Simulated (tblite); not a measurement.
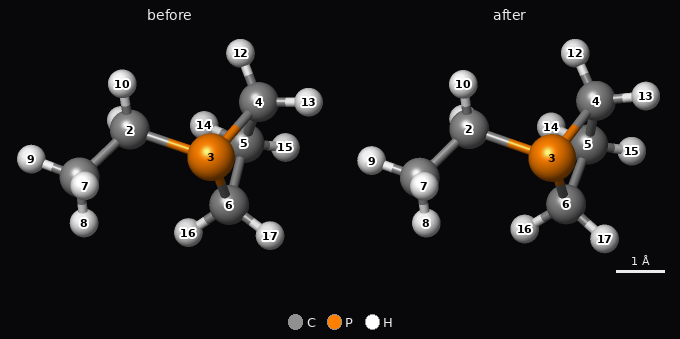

The structure of C5H11P before (left) and after (right) a relaxation, at one scale.

Style: ball-and-stick. Shown at a tilt.

The calculation used GFN2-xTB geometry optimisation, gas phase in tblite 0.8.0. 

Describe what moved and what it gained.

The largest move after the best rigid fit is that of an H atom, 0.19 Å. By element the largest moves are H 0.19 Å, C 0.08 Å, P 0.07 Å. Among the contacts that change: C–P 1.825 → 1.868 Å, C–P 1.838 → 1.881 Å, C–C 1.562 → 1.536 Å, C–C 1.533 → 1.523 Å. Bond angles that change, for instance: C–P–C 102.0° → 97.8°, C–P–C 102.5° → 98.9°, C–C–C 94.6° → 97.1°. Over 46 geometry steps the energy falls by 0.171 eV.

The GFN2-xTB geometry optimisation behind this (17 atoms in its input) took 0.36 s of wall time on one thread of Arm Neoverse N1, with a peak memory of 0.18 GiB. The host was shared with other jobs, which can slow a run.
